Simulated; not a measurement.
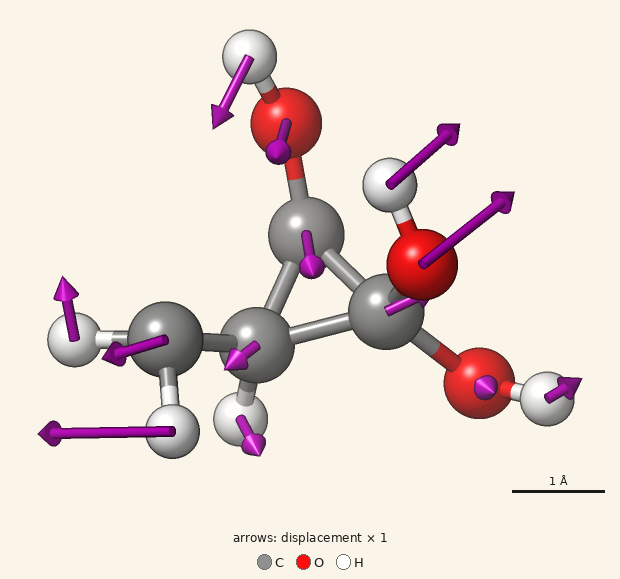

A relaxation of C4H6O3. The starting structure is drawn; purple arrows show the displacements, at their true length. The two geometries are superimposed by the best rigid fit.

Style: ball-and-stick. Shown face on.

The run was meant to prepare an end point of a later path (hydrogen shift) calculation, from a guessed geometry; whether the relaxed structure still is that end point isn't judged here.

Level of theory: RKS BLYP-D4/def2-SVP. (no spin polarisation; force threshold 0.02 eV/Å; at most 50 steps)

What happened in the run?

Answer. The largest move after the best rigid fit is that of an H atom, 2.03 Å. Largest moves by element: H 2.03 Å, O 1.63 Å, C 1.14 Å. Some distances before and after: C–C 1.489 → 2.512 Å, C–O 1.251 → 1.412 Å, C–C 1.474 → 1.374 Å, C–C 1.459 → 1.360 Å. Bonds break: C–C (1.49 → 2.51 Å). Bond angles that change, for instance: C–C–C 61.7° → 126.1°, C–O–H 150.5° → 107.3°, C–C–H 106.2° → 121.3°. After 23 accepted moves (24 points after the start) the energy has fallen by 148.0 kcal/mol. Largest force component: 4 eV/Å at the start, 0.013 eV/Å at the end. The line search rejected the trial step at point 20 of the run, counted from 0.

Time and hardware: the BLYP-D4/def2-SVP relaxation behind this (13 atoms in its input) took 47 s of wall time on 2 threads of AMD EPYC 9R14 (Zen 4), with a peak memory of 0.31 GiB. The command was `dft run input.yaml --threads 2 --pin off --max-ram 3072MiB --backend cpu --events-out ev --progress --plain --runs-dir out`. The host was shared with other jobs. The program was a development build.
